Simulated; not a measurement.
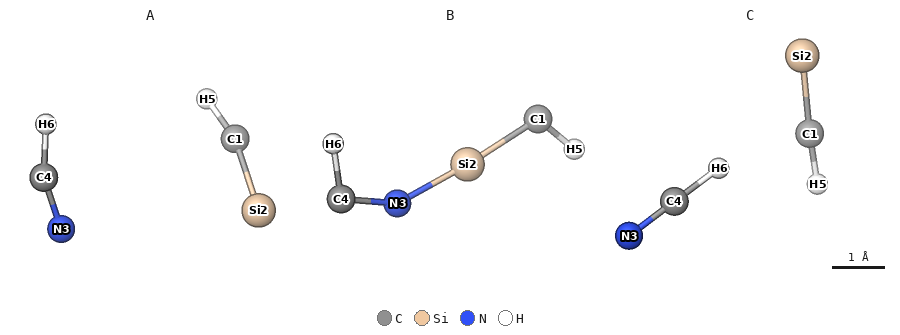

3 geometries from one relaxation of C2H2NSi (charge −1), in shuffled order. Style: ball-and-stick. Shown at a tilt.

These are results of RKS PBE0-D4/def2-TZVPD, not measurements. Set-up: force threshold 0.005 eV/Å; at most 200 steps.

Question: Order the frames from highest to lowest energy.

Answer: B, A, C. They are steps 0, 28, 46, at +261.6 kJ/mol, +99.6 kJ/mol relative to the last. After 45 accepted moves (46 points after the start) the energy has fallen by 261.6 kJ/mol. Largest force component: 1.1 eV/Å at the start, 0.00036 eV/Å at the end. The line search rejected the trial step at point 2 of the run, counted from 0. The largest move after the best rigid fit is that of Si2, 2.25 Å. By element the largest moves are Si 2.25 Å, H 2.09 Å, N 1.59 Å, C 0.77 Å. Among the contacts that change: Si2–N3 1.665 → 4.944 Å, Si2–C4 2.847 → 3.818 Å, N3–C4 1.298 → 1.150 Å, C1–Si2 1.715 → 1.639 Å. Bonds break: Si2–N3 (1.67 → 4.94 Å). Bond angles that change, for instance: N3–C4–H6 112.1° → 179.6°, Si2–C1–H5 114.1° → 176.5°.

The PBE0-D4/def2-TZVPD relaxation behind this (6 atoms in its input) took 2.5 min on 2 threads of AMD EPYC 7R43. Command: `dft run in.yaml --threads 2 --pin off --events-out ev --progress --plain --max-ram 4352MiB`. The host was shared with other jobs. The program was a development build.
